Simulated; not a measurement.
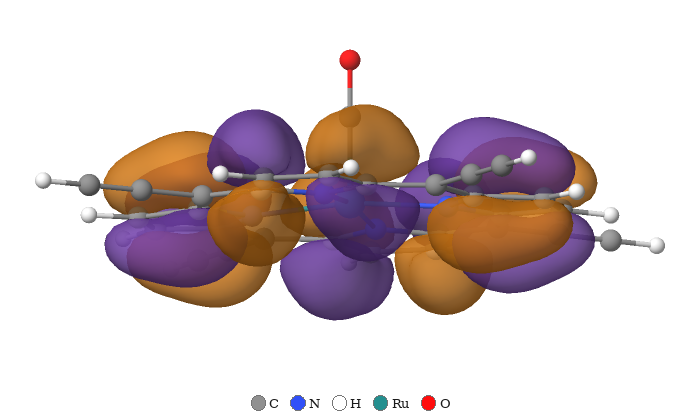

Figure. C$_{29}$H$_{12}$N$_{4}$ORu (RuCO tetraethynylporphyrin). The HOMO−1 at ±0.05 Å⁻³ᐟ² (orange and purple are the two phases), seen from one side.

Geometry: PBE-D4/def2-SVP; core potentials replace the inner electrons of Ru.

Theory: RKS PBE0-D4/def2-SVP.

```csv
atom,x (Å),y (Å),z (Å)
C,3.3826,5.1066,-0.1098
C,2.7049,4.0845,-0.0985
C,1.9159,2.8940,-0.0871
C,2.6032,1.6558,-0.0909
C,4.0406,1.5206,-0.1267
C,4.3134,0.1765,-0.1273
C,3.0424,-0.5083,-0.0917
N,2.0100,0.4088,-0.0769
C,2.8920,-1.9164,-0.0883
C,4.0827,-2.7053,-0.1000
C,5.1052,-3.3824,-0.1111
C,1.6539,-2.6037,-0.0912
C,1.5187,-4.0411,-0.1259
C,0.1745,-4.3140,-0.1242
C,-0.5103,-3.0429,-0.0889
N,0.4068,-2.0106,-0.0761
C,-1.9184,-2.8926,-0.0847
C,-2.7073,-4.0832,-0.0940
C,-3.3846,-5.1056,-0.1030
C,-2.6056,-1.6544,-0.0901
C,-4.0430,-1.5193,-0.1270
C,-4.3158,-0.1751,-0.1293
C,-3.0447,0.5097,-0.0934
N,-2.0125,-0.4074,-0.0770
C,-2.8945,1.9178,-0.0905
C,-4.0851,2.7067,-0.1039
C,-5.1074,3.3841,-0.1169
C,-1.6563,2.6051,-0.0928
C,-1.5211,4.0426,-0.1281
C,-0.1769,4.3153,-0.1271
C,0.5078,3.0443,-0.0912
N,-0.4093,2.0120,-0.0774
H,3.9799,6.0076,-0.1183
H,4.7415,2.3611,-0.1561
H,5.2865,-0.3243,-0.1575
H,6.0066,-3.9790,-0.1198
H,2.3592,-4.7420,-0.1563
H,-0.3262,-5.2871,-0.1527
H,-3.9814,-6.0069,-0.1099
H,-4.7440,-2.3597,-0.1561
H,-5.2888,0.3256,-0.1606
H,-6.0086,3.9810,-0.1269
H,-2.3615,4.7435,-0.1583
H,0.3239,5.2884,-0.1562
Ru,-0.0012,0.0007,0.0978
C,-0.0014,0.0010,1.8710
O,-0.0015,0.0010,3.0432
```

### Describe this orbital and give its energy.

By Hirshfeld shares it lies mainly on C4 (about 5 %), C7 (about 5 %), C15 (about 5 %), C12 (about 5 %), C28 (about 5 %), C31 (about 5 %), C23 (about 5 %) and C20 (about 5 %). Its energy is −6.11 eV.

The PBE0-D4/def2-SVP single point behind this (47 atoms in its input) took 12 s (wall time) on one NVIDIA H100 GPU, with 2 threads of AMD EPYC 7R13. Launch command: `dft run in.yaml --threads 2 --pin off --events-out ev --progress --plain --max-ram 32768MiB --backend cuda --devices 0, --max-vram 18GiB`. The host and GPU were shared, and the program was a development build.
